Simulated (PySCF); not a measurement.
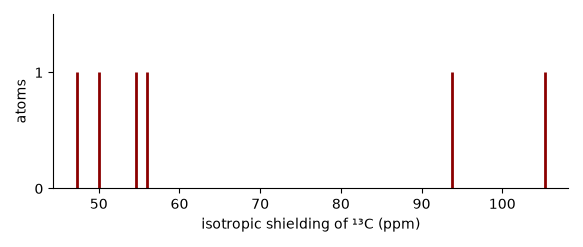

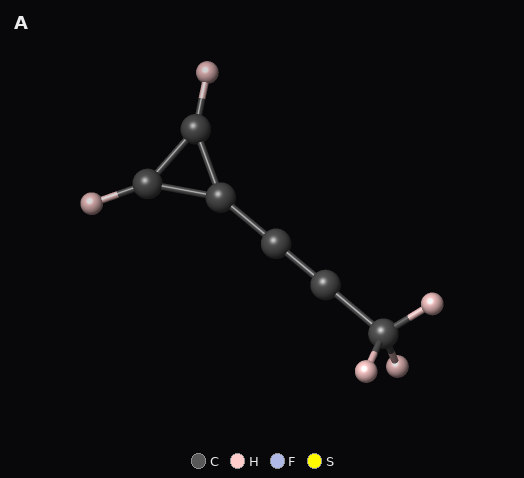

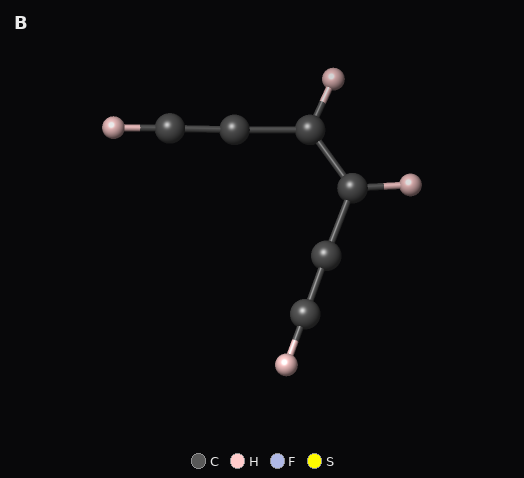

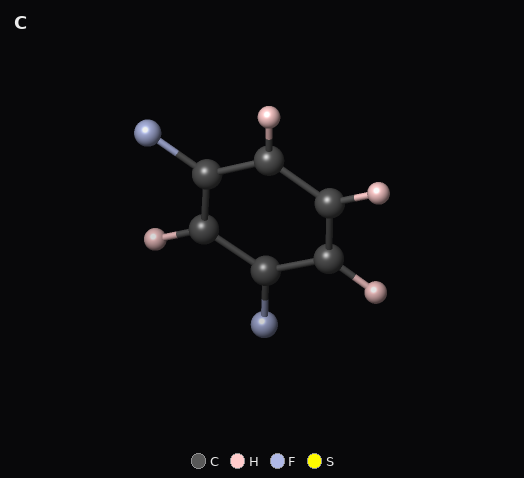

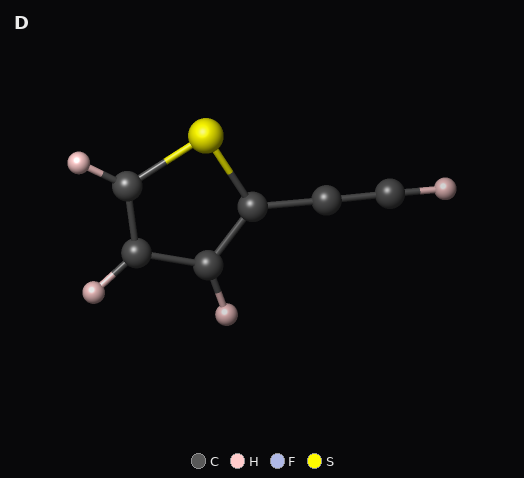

The sticks are computed shieldings of one of the molecules, for one fixed geometry (GFN2-xTB) with near-equal lines merged to their mean. Low shielding means a high chemical shift. Method: GIAO PBE0/pcSseg-1 NMR shielding, non-relativistic, gas phase (PySCF 2.14.0).

Which molecule gives this pattern?

D, `C#Cc1cccs1`. Its 6 C atoms give lines at 47.2, 50.0, 54.6, 56.0, 93.8, 105.3 ppm.

Time and hardware: 4 timed runs behind this (PBE0/pcSseg-1 NMR shielding; inputs of 10 to 12 atoms) needed 7.8 to 21 s of wall time each, on one thread (processor not recorded).
